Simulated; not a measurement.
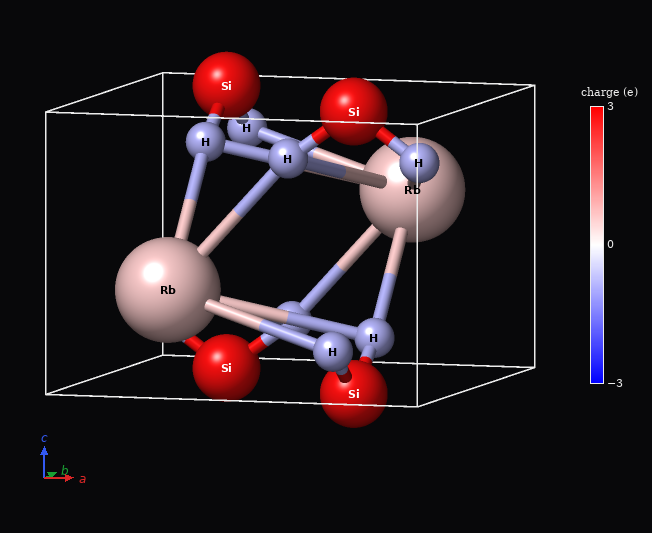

A ball-and-stick rendering, viewed slightly off an axis. The lines enclose the simulation cell; boundary atoms appear with their images. The atoms of this RbSiH4 cell are coloured by their Bader charge.

Electronic-structure method: DFT, PAW plane waves, PBE. Parameters: a kinetic-energy cutoff of 420 eV, a 6×6×8 k-point mesh, Fermi-Dirac smearing of 0.1 eV, no spin polarisation. The pressure of the cell is 32 GPa.

Q: What do the colours say about charge transfer?

A: Most positive: Si; most negative: H. Charges: about Rb +0.6 e; Si +2.8 e; H -0.8 e.

Note that this is a generated cell, made by putting these elements into a known structure type (the compound may or may not exist in this form), and that it hasn't been relaxed. An electronic-structure calculation with the program was run on it.

At this level of theory the cell isn't at rest (compressed, at 32 GPa and force components up to 5.5 eV/Å), so its distances can differ from those at equilibrium, the more so the softer the solid.

The run behind this (12 atoms in its input) took 99 s (wall time) on one thread (processor not recorded). The program was a development build.
